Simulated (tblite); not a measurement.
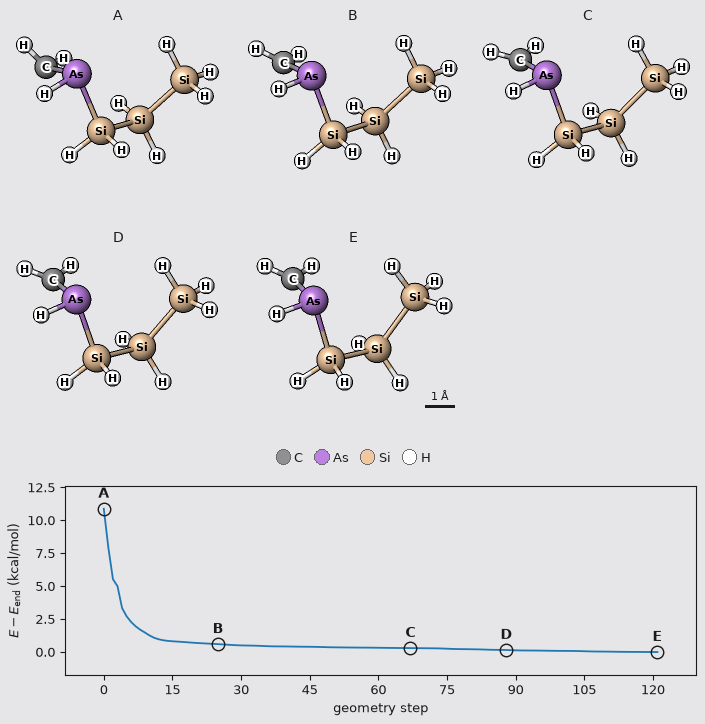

Frames of a relaxation of CH10AsSi3 (multiplicity 2), marked on the history of the run. Style: ball-and-stick. Shown at a tilt.

The calculation used GFN2-xTB geometry optimisation, gas phase in tblite. 

Question: Describe the path.

Answer: An H atom moves most after the best rigid fit: 0.74 Å. By element the largest moves are H 0.74 Å, C 0.58 Å, Si 0.31 Å, As 0.20 Å. Among the contacts that change: Si–Si 2.237 → 2.331 Å, As–C 1.952 → 1.860 Å, As–H 1.558 → 1.503 Å, As–Si 2.327 → 2.365 Å. Among the angles between lasting bonds that change: As–C–H 109.5° → 121.0°, As–C–H 110.2° → 118.3°, H–Si–H 110.3° → 103.1°. Among other motions, groups turn about Si–Si by about 20°, Si–Si by about 20°. The energy falls by 10.9 kcal/mol in 121 geometry steps. From step 0 to 25: an H atom moves most (0.27 Å), energy −10.3 kcal/mol. From step 25 to 67: an H atom moves most (0.34 Å), energy −0.30 kcal/mol. From step 67 to 88: an H atom moves most (0.25 Å), energy −0.15 kcal/mol. From step 88 to 121: an H atom moves most (0.29 Å), energy −0.15 kcal/mol.

| step | E − E(0), kcal/mol |
| --- | --- |
| 0 | 0.00 |
| 1 | -2.96 |
| 2 | -5.35 |
| 3 | -5.89 |
| 4 | -7.55 |
| 5 | -8.18 |
| 6 | -8.61 |
| 7 | -8.94 |
| 8 | -9.20 |
| 9 | -9.41 |
| 10 | -9.63 |
| 16 | -10.09 |
| 22 | -10.23 |
| 28 | -10.35 |
| 33 | -10.40 |
| 39 | -10.46 |
| 45 | -10.49 |
| 51 | -10.53 |
| 57 | -10.55 |
| 63 | -10.57 |
| 68 | -10.59 |
| 74 | -10.62 |
| 80 | -10.67 |
| 86 | -10.72 |
| 92 | -10.77 |
| 98 | -10.79 |
| 103 | -10.81 |
| 109 | -10.85 |
| 115 | -10.87 |
| 121 | -10.89 |

Timing: the GFN2-xTB geometry optimisation behind this (15 atoms in its input) took 0.99 s of wall time on one thread of Arm Neoverse V1, with a peak memory of 0.18 GiB. The host was shared, so the time is rough.
